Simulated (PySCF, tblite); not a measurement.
# C9H12S: changes of charge, electronic excitations

Aim: compute the changes of charge, electronic excitations of C9H12S (`CC(C)Sc1ccccc1`).

Programs: tblite 0.8.0 and PySCF 2.14.0, with routines of our own; each step states its level. All values are computed. Atoms count from 0.

## 1. The starting structure

22 atoms, charge 0, multiplicity 1; geometry from: start built from the parent or by distance geometry.

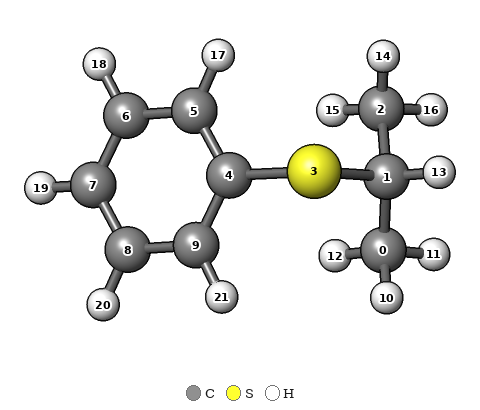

The starting geometry (carbon grey, sulfur yellow, hydrogen white).

## 2. Optimising the geometry with GFN2-xTB

What the job is given:

```
{"job": {"kind": "relax", "xc": "GFN2-xTB", "basis": "xTB"}, "charge": 0, "multiplicity": 1}
C     -2.050400     1.066100    -0.646900
C     -2.137500     0.259900     0.619500
C     -2.100500    -1.254700     0.359800
S     -0.829600     0.757400     1.830700
C      0.669500     0.330900     0.991700
C      1.247900    -0.926400     1.128600
C      2.448800    -1.230300     0.464100
C      3.076300    -0.275600    -0.330700
C      2.506300     0.973600    -0.480200
C      1.298600     1.289100     0.188700
H     -2.070300     2.143100    -0.437700
H     -2.954700     0.858200    -1.261900
H     -1.197600     0.834100    -1.229300
H     -3.067800     0.484300     1.130900
H     -2.158800    -1.815400     1.282300
H     -1.245500    -1.551500    -0.198300
H     -2.997800    -1.515900    -0.231400
H      0.791500    -1.683100     1.773300
H      2.893800    -2.213100     0.606100
H      4.001800    -0.523000    -0.839700
H      2.975600     1.740200    -1.095900
H      0.879600     2.291100     0.072500
```

Command:

```console
$ OMP_NUM_THREADS=1 python redox_run.py task.json out
```

One launch serves the whole session: the jobs run in the order shown.

The log of the run:

```text
step      E/eV     max force
  0    -778.65799    1.649
  1    -778.74921    0.500
  2    -778.76361    0.276
  3    -778.77346    0.211
  4    -778.77808    0.167
  5    -778.78077    0.114
  6    -778.78260    0.103
  7    -778.78435    0.109
  8    -778.78559    0.095
  9    -778.78624    0.052
 10    -778.78658    0.043
 11    -778.78690    0.046
 12    -778.78728    0.057
 13    -778.78769    0.053
 14    -778.78809    0.053
 15    -778.78849    0.078
 16    -778.78896    0.088
 17    -778.78951    0.071
 18    -778.79001    0.040
 19    -778.79037    0.038
 20    -778.79061    0.045
 21    -778.79080    0.036
 22    -778.79099    0.031
 23    -778.79117    0.028
 24    -778.79134    0.040
 25    -778.79152    0.040
 26    -778.79169    0.028
 27    -778.79184    0.027
 28    -778.79201    0.028
 29    -778.79221    0.040
 30    -778.79242    0.036
 31    -778.79261    0.034
 32    -778.79275    0.036
 33    -778.79288    0.039
 34    -778.79300    0.037
 35    -778.79313    0.028
 36    -778.79326    0.032
 37    -778.79345    0.038
 38    -778.79370    0.045
 39    -778.79399    0.048
 40    -778.79425    0.052
 41    -778.79447    0.051
 42    -778.79468    0.038
 43    -778.79488    0.045
 44    -778.79503    0.038
 45    -778.79512    0.024
 46    -778.79519    0.018
 47    -778.79525    0.018
 48    -778.79531    0.020
 49    -778.79536    0.018
 50    -778.79541    0.014
 51    -778.79545    0.012
 52    -778.79548    0.010
 53    -778.79549    0.010
```

The steps of the relaxation: (not every step is listed)

```tsv
step	energy from step 0 (eV)	largest force (eV/Å)
0	0.0000	1.6494
1	-0.0912	0.4998
2	-0.1056	0.2759
3	-0.1155	0.2107
4	-0.1201	0.1669
5	-0.1228	0.1138
6	-0.1246	0.1029
7	-0.1264	0.1087
8	-0.1276	0.0945
12	-0.1293	0.0570
16	-0.1310	0.0878
20	-0.1326	0.0454
24	-0.1333	0.0395
28	-0.1340	0.0282
32	-0.1348	0.0361
36	-0.1353	0.0315
40	-0.1363	0.0524
44	-0.1370	0.0384
48	-0.1373	0.0203
49	-0.1374	0.0179
50	-0.1374	0.0145
51	-0.1375	0.0124
52	-0.1375	0.0102
53	-0.1375	0.0097
```

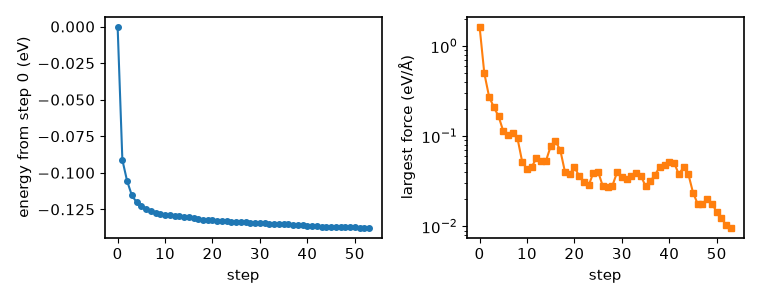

Energy and largest force along the relaxation.

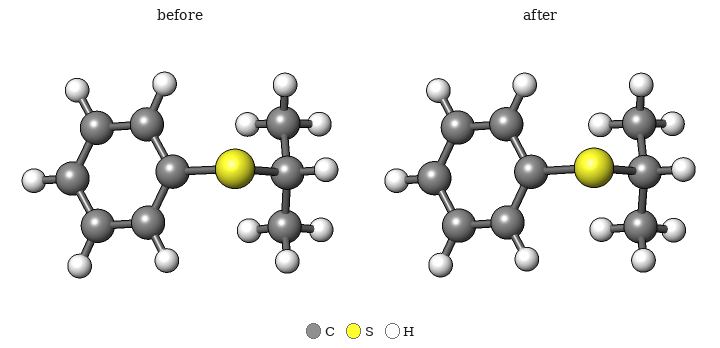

Before and after, at one scale.

Close pairs (by a distance rule), those that changed most:

```tsv
bond	before (Å)	after (Å)	change (Å)
C8–C9	1.416	1.384	-0.032
C0–H12	1.058	1.089	+0.030
C2–H15	1.063	1.089	+0.026
C0–H11	1.113	1.089	-0.025
C5–C6	1.406	1.384	-0.022
C1–C2	1.537	1.518	-0.019
S3–C4	1.770	1.788	+0.017
C2–H16	1.106	1.089	-0.017
```

The next job starts from the end point, and lists it.

## 3. Vibrational analysis with GFN2-xTB

What the job is given:

```
{"job": {"kind": "ir", "xc": "GFN2-xTB", "basis": "xTB"}, "charge": 0, "multiplicity": 1}
C     -1.999428     1.068249    -0.648237
C     -2.120674     0.244689     0.621536
C     -2.051791    -1.248682     0.356545
S     -0.852700     0.755579     1.864228
C      0.653721     0.344233     0.994335
C      1.213776    -0.915112     1.141436
C      2.376630    -1.230479     0.460337
C      2.979737    -0.290146    -0.358470
C      2.426524     0.973033    -0.487556
C      1.264179     1.294704     0.191185
H     -2.026047     2.130987    -0.417907
H     -2.824769     0.838357    -1.319904
H     -1.065574     0.844103    -1.161360
H     -3.051415     0.489870     1.140033
H     -2.113617    -1.804919     1.289246
H     -1.120097    -1.506678    -0.144505
H     -2.880506    -1.549442    -0.282050
H      0.741149    -1.638252     1.788792
H      2.812839    -2.212487     0.570538
H      3.885660    -0.539652    -0.891169
H      2.901435     1.711418    -1.116773
H      0.830148     2.279397     0.105963
```

The log of the run:

```text
mode    cm-1     km/mol
  1      38.6      0.09
  2      73.0      1.02
  3      80.7      0.37
  4     212.8      0.27
  5     216.0      0.02
  6     239.0      0.09
  7     241.4      0.50
  8     312.9      4.25
  9     327.6      0.04
 10     374.3      0.01
 11     387.0      0.06
 12     426.3      1.16
 13     494.0      5.62
 14     585.9      0.00
 15     621.9      1.65
 16     657.7      2.25
 17     690.0      0.54
 18     750.0     23.84
 19     878.5      0.01
 20     905.9      0.24
 21     928.6      0.84
 22     930.1      0.00
 23     932.9      0.01
 24     948.3      1.24
 25     966.3      5.91
 26     974.5      0.01
 27    1065.1     18.50
 28    1078.9      0.12
 29    1111.9      1.89
 30    1112.6      1.77
 31    1144.5      4.35
 32    1167.8     13.49
 33    1180.3      0.03
 34    1191.6      2.21
 35    1239.3     33.40
 36    1271.2      0.12
 37    1298.1      3.73
 38    1315.1      0.62
 39    1402.9      8.67
 40    1414.5      3.82
 41    1428.2      0.21
 42    1450.8      3.52
 43    1486.9      2.08
 44    1492.3      0.13
 45    1495.6      5.75
 46    1502.1      4.04
 47    1583.5      5.72
 48    1585.2      0.38
 49    2952.9     16.76
 50    3016.0      1.16
 51    3020.1     80.43
 52    3023.0      0.34
 53    3028.5     33.77
 54    3038.4     19.95
 55    3038.5     18.10
 56    3075.0      0.21
 57    3079.6     23.42
 58    3089.0     71.16
 59    3095.5     45.25
 60    3098.2      3.90
ZPE 477.114  H(298)-E 507.458  G(298)-E 384.122 kJ/mol  S 413.67 J/(mol K)
```

The strongest bands and the atoms that carry them (share of the mass-weighted mode):

```tsv
cm⁻¹	km/mol	atoms
750	23.8	H19 22 %, H20 17 %, H18 17 %, H21 11 %
1239	33.4	H13 63 %, C1 14 %
3020	80.4	H16 38 %, H11 32 %, H15 14 %
3028	33.8	H12 37 %, H15 36 %, H16 12 %, H11 11 %
3038	19.9	H14 89 %
3080	23.4	H20 41 %, H18 39 %
3089	71.2	H19 44 %, H17 15 %, H21 13 %, H20 11 %
3096	45.2	H17 46 %, H21 33 %
```

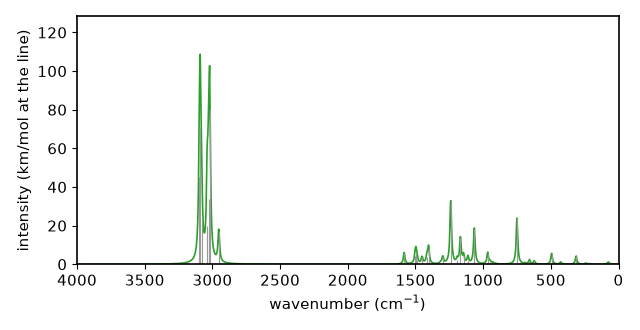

The infrared spectrum from these modes, unscaled. Lines are broadened to a width of 14 cm⁻¹ (Lorentzian).

## 4. Optimising the geometry at PBE0-D3(BJ)/def2-SVP

The job, as its differences from that of step 3:

```diff
@@ -1,2 +1,2 @@
-{"job": {"kind": "ir", "xc": "GFN2-xTB", "basis": "xTB"}, "charge": 0, "multiplicity": 1}
+{"job": {"xc": "PBE0", "basis": "def2-SVP", "d3": "d3bj", "grid": 1, "kind": "geom"}, "charge": 0, "multiplicity": 1}
 C     -1.999428     1.068249    -0.648237
```

The log of the run:

```text
step   0  E = -747.46351446  max force = 0.017365
step   1  E = -747.46594157  max force = 0.002207
step   2  E = -747.46597411  max force = 0.000169
step   3  E = -747.46597421  max force = 0.000117
optimisation converged
```

Wall time 92 s (1 thread of Arm Neoverse V1, shared host); peak memory 0.96 GiB.

The steps of the relaxation:

```tsv
step	energy from step 0 (eV)	largest force component (eV/Å)
0	0.0000	0.8929
1	-0.0660	0.1135
2	-0.0669	0.0087
3	-0.0669	0.0060
```

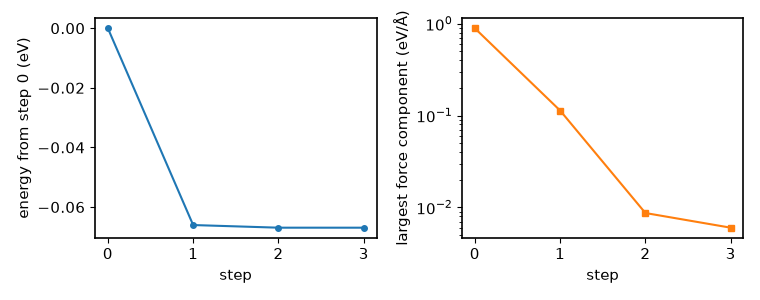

Energy and force, step by step.

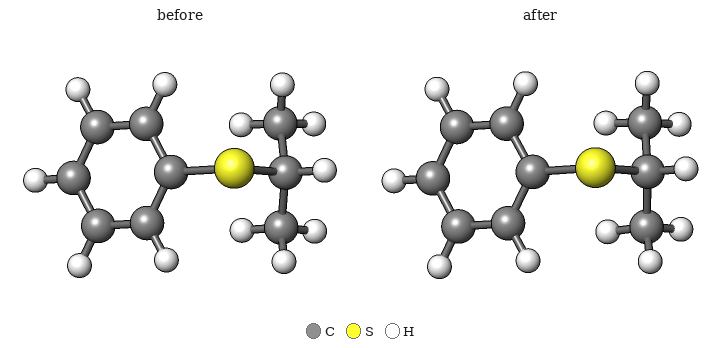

Before and after, at one scale.

Distances of close pairs at the start and the end, largest changes first:

```tsv
bond	before (Å)	after (Å)	change (Å)
C4–C5	1.386	1.400	+0.014
C4–C9	1.386	1.400	+0.014
C2–H16	1.089	1.102	+0.014
C0–H11	1.089	1.102	+0.014
C8–H20	1.080	1.093	+0.013
C6–H18	1.080	1.093	+0.013
C9–H21	1.079	1.092	+0.013
C5–H17	1.080	1.092	+0.012
```

The end geometry stands in the next job.

```tsv
at the end point	value
point group (found at 0.08 Å tolerance)	Cs
rotational constants (GHz, main isotopes)	2.050, 0.760, 0.717
dipole moment (D)	1.80
```

## 5. Single point (C9H12S): wB97X-D3(BJ)/ma-def2-SVP

Geometry: PBE0-D3(BJ)/def2-SVP.

What the job is given:

```
{"job": {"kind": "sp", "xc": "wB97X", "basis": "ma-def2-SVP", "d3": "d3bj", "grid": 2}, "charge": 0, "multiplicity": 1}
C     -2.073343     1.071134    -0.628513
C     -2.118955     0.238275     0.640790
C     -2.106357    -1.254999     0.364049
S     -0.825192     0.738542     1.854604
C      0.669719     0.338551     0.977708
C      1.257700    -0.923932     1.124008
C      2.440331    -1.230083     0.453237
C      3.049957    -0.276280    -0.361290
C      2.477657     0.987986    -0.498718
C      1.294919     1.297054     0.170737
H     -2.120688     2.146227    -0.403469
H     -2.921131     0.814368    -1.284523
H     -1.146882     0.877728    -1.191632
H     -3.031388     0.492727     1.207086
H     -2.178121    -1.834718     1.295430
H     -1.181337    -1.550647    -0.155267
H     -2.954404    -1.530320    -0.284044
H      0.778848    -1.659766     1.773399
H      2.890800    -2.218531     0.571710
H      3.978240    -0.516800    -0.884938
H      2.957809     1.741427    -1.127813
H      0.845502     2.288027     0.078890
```

The log of the run:

```text
coarse grid: 18840 points
cycle   1  E = -748.0989867309  dE =  1.800e+00  |g| = 3.264e-01  |ddm| = 1.346e+01
cycle   2  E = -748.1311430030  dE = -3.216e-02  |g| = 1.935e-01  |ddm| = 3.037e+00
cycle   3  E = -748.1395166253  dE = -8.374e-03  |g| = 6.086e-02  |ddm| = 1.795e+00
cycle   4  E = -748.1405900908  dE = -1.073e-03  |g| = 2.082e-02  |ddm| = 4.921e-01
cycle   5  E = -748.1407134746  dE = -1.234e-04  |g| = 5.335e-03  |ddm| = 1.839e-01
cycle   6  E = -748.1407228949  dE = -9.420e-06  |g| = 1.809e-03  |ddm| = 3.696e-02
final grid: 177088 points
cycle   7  E = -748.2202309084  dE = -2.303e-05  |g| = 2.895e-03  |ddm| = 1.429e-01
cycle   8  E = -748.2202317803  dE = -8.719e-07  |g| = 2.494e-03  |ddm| = 2.882e-02
cycle   9  E = -748.2202333494  dE = -1.569e-06  |g| = 3.277e-04  |ddm| = 1.732e-02
cycle  10  E = -748.2202333802  dE = -3.078e-08  |g| = 2.002e-04  |ddm| = 4.030e-03
cycle  11  E = -748.2202333930  dE = -1.281e-08  |g| = 2.697e-05  |ddm| = 2.006e-03
cycle  12  E = -748.2202333937  dE = -7.378e-10  |g| = 1.111e-05  |ddm| = 4.742e-04
converged SCF energy = -748.2202333937
```

Run time: 26 s. Hardware: 1 thread of Arm Neoverse V1, shared host; peak memory 1.2 GiB.

## 6. Single point (C9H12S+ (doublet)): wB97X-D3(BJ)/ma-def2-SVP

Geometry: PBE0-D3(BJ)/def2-SVP, that of another charge or spin state.

The job, as its differences from that of step 5:

```diff
@@ -1,2 +1,2 @@
-{"job": {"kind": "sp", "xc": "wB97X", "basis": "ma-def2-SVP", "d3": "d3bj", "grid": 2}, "charge": 0, "multiplicity": 1}
+{"job": {"kind": "sp", "xc": "wB97X", "basis": "ma-def2-SVP", "d3": "d3bj", "grid": 2}, "charge": 1, "multiplicity": 2}
 C     -2.073343     1.071134    -0.628513
```

The log of the run:

```text
final grid: 177088 points
cycle   1  E = -747.9032322949  dE = -2.110e-09  |g| = 2.087e-05  |ddm| = 3.319e-04
converged SCF energy = -747.9032322949
```

Run time: 2.2 min. Hardware: 1 thread of Arm Neoverse V1, shared host; peak memory 1.5 GiB.

## 7. Optimising the geometry with GFN2-xTB

This step treats C₉H₁₂S+ (doublet), labelled `CC(C)S[C]1C=CC=C[CH+]1` (the label fixes atoms and charge, not where charge and spin sit).

What the job is given:

```
{"job": {"kind": "relax", "xc": "GFN2-xTB", "basis": "xTB"}, "charge": 1, "multiplicity": 2}
C     -2.057100     1.065000    -0.633800
C     -2.129700     0.246900     0.617800
C     -2.088900    -1.262600     0.367200
S     -0.827700     0.753200     1.834000
C      0.666500     0.334700     0.989000
C      1.246700    -0.925700     1.115200
C      2.440800    -1.224300     0.442200
C      3.061400    -0.267300    -0.356300
C      2.486700     0.981100    -0.499900
C      1.285600     1.294400     0.176000
H     -2.127600     2.142300    -0.410300
H     -2.929600     0.807700    -1.284600
H     -1.158100     0.880100    -1.175000
H     -3.024000     0.490800     1.198200
H     -2.185600    -1.817800     1.295900
H     -1.187700    -1.548700    -0.134300
H     -2.953200    -1.524100    -0.281000
H      0.775300    -1.671200     1.769900
H      2.888700    -2.212700     0.580100
H      3.987600    -0.513900    -0.876100
H      2.950300     1.754000    -1.122700
H      0.842500     2.292900     0.078100
```

The log of the run:

```text
step      E/eV     max force
  0    -765.94205    1.347
  1    -766.02510    0.514
  2    -766.04358    0.333
  3    -766.05927    0.215
  4    -766.06251    0.170
  5    -766.06442    0.131
  6    -766.06642    0.172
  7    -766.06954    0.190
  8    -766.07189    0.165
  9    -766.07405    0.153
 10    -766.07593    0.147
 11    -766.07852    0.186
 12    -766.08186    0.177
 13    -766.08505    0.118
 14    -766.08771    0.106
 15    -766.08954    0.094
 16    -766.09145    0.110
 17    -766.09315    0.091
 18    -766.09449    0.085
 19    -766.09597    0.101
 20    -766.09826    0.147
 21    -766.10173    0.178
 22    -766.10585    0.161
 23    -766.10948    0.160
 24    -766.11252    0.141
 25    -766.11597    0.203
 26    -766.12041    0.209
 27    -766.12446    0.132
 28    -766.12705    0.106
 29    -766.12893    0.105
 30    -766.13105    0.150
 31    -766.13369    0.141
 32    -766.13642    0.099
 33    -766.13859    0.090
 34    -766.14074    0.117
 35    -766.14350    0.145
 36    -766.14695    0.160
 37    -766.15071    0.205
 38    -766.15440    0.190
 39    -766.15760    0.134
 40    -766.16000    0.109
 41    -766.16159    0.106
 42    -766.16283    0.114
 43    -766.16407    0.087
 44    -766.16559    0.070
 45    -766.16655    0.079
 46    -766.16729    0.077
 47    -766.16814    0.069
 48    -766.16949    0.103
 49    -766.17131    0.119
 50    -766.17324    0.104
 51    -766.17484    0.099
 52    -766.17619    0.080
 53    -766.17756    0.077
 54    -766.17887    0.078
 55    -766.17993    0.075
 56    -766.18091    0.073
 57    -766.18195    0.066
 58    -766.18301    0.066
 59    -766.18376    0.054
 60    -766.18418    0.044
 61    -766.18454    0.045
 62    -766.18504    0.048
 63    -766.18562    0.050
 64    -766.18614    0.048
 65    -766.18662    0.060
 66    -766.18720    0.066
 67    -766.18794    0.067
 68    -766.18876    0.064
 69    -766.18956    0.064
 70    -766.19042    0.063
 71    -766.19148    0.064
 72    -766.19276    0.080
 73    -766.19403    0.075
 74    -766.19499    0.064
 75    -766.19568    0.063
 76    -766.19628    0.061
 77    -766.19691    0.061
 78    -766.19747    0.051
 79    -766.19796    0.051
 80    -766.19849    0.055
 81    -766.19910    0.050
 82    -766.19967    0.064
 83    -766.20014    0.046
 84    -766.20052    0.045
 85    -766.20089    0.039
 86    -766.20128    0.049
 87    -766.20166    0.050
 88    -766.20197    0.043
 89    -766.20223    0.042
 90    -766.20247    0.038
 91    -766.20274    0.051
 92    -766.20300    0.049
 93    -766.20328    0.041
 94    -766.20354    0.042
 95    -766.20379    0.033
 96    -766.20405    0.036
 97    -766.20436    0.038
 98    -766.20471    0.042
 99    -766.20506    0.035
100    -766.20536    0.031
101    -766.20558    0.034
102    -766.20578    0.043
103    -766.20602    0.037
104    -766.20631    0.039
105    -766.20659    0.043
106    -766.20682    0.042
107    -766.20710    0.038
108    -766.20746    0.048
109    -766.20784    0.050
110    -766.20811    0.043
111    -766.20830    0.030
112    -766.20845    0.034
113    -766.20865    0.036
114    -766.20887    0.035
115    -766.20904    0.028
116    -766.20919    0.032
117    -766.20938    0.029
118    -766.20955    0.024
119    -766.20966    0.017
120    -766.20972    0.015
121    -766.20976    0.015
122    -766.20979    0.017
123    -766.20982    0.012
124    -766.20987    0.013
125    -766.20991    0.016
126    -766.20996    0.017
127    -766.21000    0.013
128    -766.21004    0.014
129    -766.21009    0.015
130    -766.21015    0.017
131    -766.21021    0.019
132    -766.21027    0.018
133    -766.21033    0.019
134    -766.21039    0.016
135    -766.21045    0.018
136    -766.21050    0.014
137    -766.21056    0.024
138    -766.21062    0.025
139    -766.21071    0.019
140    -766.21081    0.026
141    -766.21095    0.032
142    -766.21121    0.060
143    -766.21173    0.095
144    -766.21275    0.126
145    -766.21401    0.121
146    -766.21433    0.193
147    -766.21717    0.142
148    -766.21566    0.104
149    -766.22150    0.078
150    -766.22138    0.227
151    -766.22558    0.092
152    -766.22848    0.109
153    -766.23643    0.241
154    -766.24212    0.154
155    -766.24708    0.193
156    -766.25352    0.247
157    -766.26130    0.288
158    -766.26819    0.296
159    -766.27043    0.227
160    -766.27205    0.287
161    -766.27790    0.237
162    -766.28277    0.110
163    -766.28471    0.131
164    -766.28683    0.091
165    -766.28853    0.108
166    -766.28943    0.098
167    -766.29040    0.075
168    -766.29154    0.061
169    -766.29248    0.051
170    -766.29292    0.037
171    -766.29330    0.056
172    -766.29357    0.030
173    -766.29374    0.021
174    -766.29386    0.025
175    -766.29398    0.029
176    -766.29412    0.028
177    -766.29427    0.029
178    -766.29440    0.027
179    -766.29455    0.035
180    -766.29478    0.043
181    -766.29517    0.048
182    -766.29564    0.067
183    -766.29629    0.077
184    -766.29708    0.065
185    -766.29796    0.057
186    -766.29893    0.062
187    -766.30007    0.094
188    -766.30154    0.118
189    -766.30341    0.122
190    -766.30415    0.157
191    -766.30589    0.092
192    -766.30675    0.071
193    -766.30747    0.052
194    -766.30781    0.036
195    -766.30809    0.030
196    -766.30830    0.024
197    -766.30841    0.016
198    -766.30847    0.012
199    -766.30849    0.016
200    -766.30851    0.009
```

Step by step: (not every step is listed)

```tsv
step	energy from step 0 (eV)	largest force (eV/Å)
0	0.0000	1.3470
1	-0.0830	0.5136
2	-0.1015	0.3334
3	-0.1172	0.2154
4	-0.1205	0.1697
5	-0.1224	0.1306
6	-0.1244	0.1721
7	-0.1275	0.1905
8	-0.1298	0.1650
26	-0.1784	0.2091
44	-0.2235	0.0702
62	-0.2430	0.0481
80	-0.2564	0.0555
98	-0.2627	0.0424
116	-0.2671	0.0322
134	-0.2683	0.0163
152	-0.2864	0.1087
170	-0.3509	0.0373
188	-0.3595	0.1179
195	-0.3660	0.0303
196	-0.3663	0.0239
197	-0.3664	0.0162
198	-0.3664	0.0117
199	-0.3664	0.0158
200	-0.3665	0.0094
```

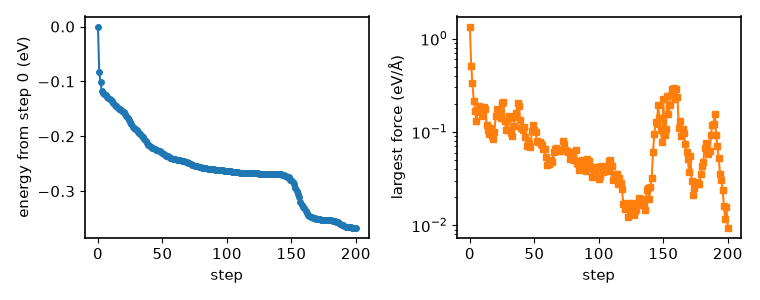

Energy and force, step by step.

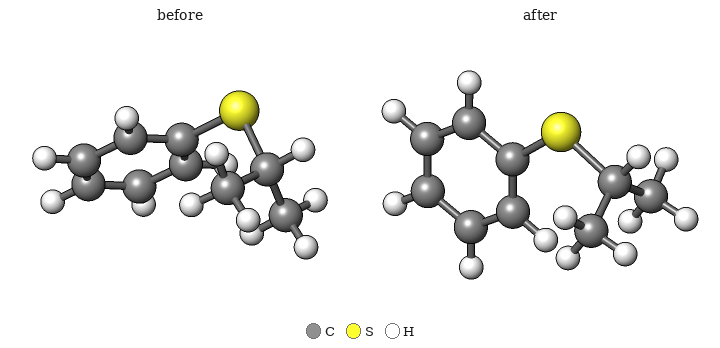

Before and after, at one scale.

Close pairs (by a distance rule), those that changed most:

```tsv
bond	before (Å)	after (Å)	change (Å)
C8–C9	1.413	1.375	-0.038
S3–C4	1.767	1.733	-0.034
C0–H11	1.118	1.088	-0.030
C5–C6	1.403	1.377	-0.026
C2–H16	1.112	1.088	-0.023
C0–C1	1.497	1.520	+0.023
C5–H17	1.098	1.076	-0.022
C0–H12	1.065	1.086	+0.020
```

The final coordinates are the input of the step that follows.

(Part 1 of 3 ends here.)
